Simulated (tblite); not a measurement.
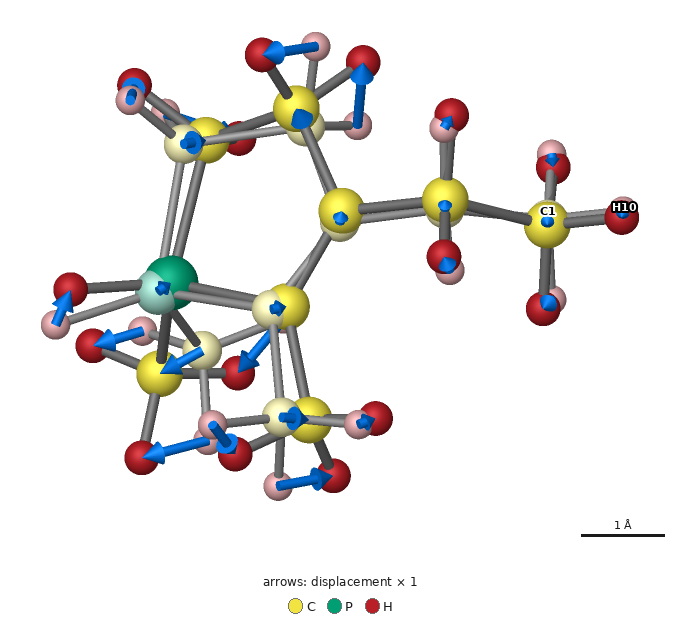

A relaxation of C$_{8}$H$_{16}$P (charge +1). The starting structure is drawn faded, the final one solid; blue arrows show the displacements, at their true length. The two geometries are superimposed by the best rigid fit.

Style: ball-and-stick. Shown at a tilt.

Theory: GFN2-xTB geometry optimisation, gas phase (tblite). 

> Atoms of which element are displaced furthest, and by how much?

Hydrogen: up to 1.08 Å, against 0.59 Å for carbon.

> What did the optimiser do to the structure, and how much energy did it gain?

An H atom moves most after the best rigid fit: 1.08 Å. Largest moves by element: H 1.08 Å, C 0.59 Å, P 0.20 Å. Near-neighbour distances that change, for instance: C–P 1.757 → 1.787 Å, H–P 1.412 → 1.386 Å, C–C 1.517 → 1.492 Å, C–H 1.106 → 1.086 Å. Bond angles that change, for instance: C–P–H 118.9° → 106.4°, C–P–C 104.6° → 116.1°, C–P–C 104.6° → 114.6°. Among other motions, torsion angles change about C–C by about 45°, C–P by about 45°, C–C by about 30°. The energy falls by 33.4 kJ/mol in 157 geometry steps.
